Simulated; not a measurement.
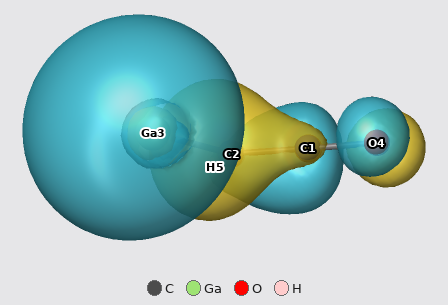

C2HGaO (charge −1, doublet). The HOMO−1 (α) at ±0.08 Å⁻³ᐟ² (yellow and cyan are the two phases), seen from one side.

Geometry: r2SCAN-D4/def2-SVPD; the highest occupied orbital lies above zero, a sign that basis and functional describe the outermost electron poorly.

Computed with isolated molecule in a Gaussian basis; Kohn-Sham density functional theory, functional PBE0.

```yaml
atoms:
  - { symbol: C, position_ang: [-0.7724, -0.8851, 0.5058] }
  - { symbol: C, position_ang: [0.1759, -1.6913, 0.9065] }
  - { symbol: Ga, position_ang: [0.5183, -1.3408, 2.9366] }
  - { symbol: O, position_ang: [-1.6423, -0.1244, 0.2005] }
  - { symbol: H, position_ang: [0.6775, -2.4120, 0.2535] }
```

> Where does this orbital lie, and at what energy?

By Hirshfeld shares it lies mainly on Ga3 (about 65 %), C2 (about 20 %) and C1 (about 5 %); it is symmetric in the molecular plane (an in-plane orbital: σ, lone-pair or in-plane π type). Its energy is −1.57 eV.

The run behind this (5 atoms in its input) took 12 s of wall time on 2 threads of Arm Neoverse V1. Command: `dft run input.yaml --threads 2 --pin off --max-ram 4350MiB --events-out events.jsonl --progress --plain --runs-dir runs`. The host was shared, so the time is rough. The program was a development build.
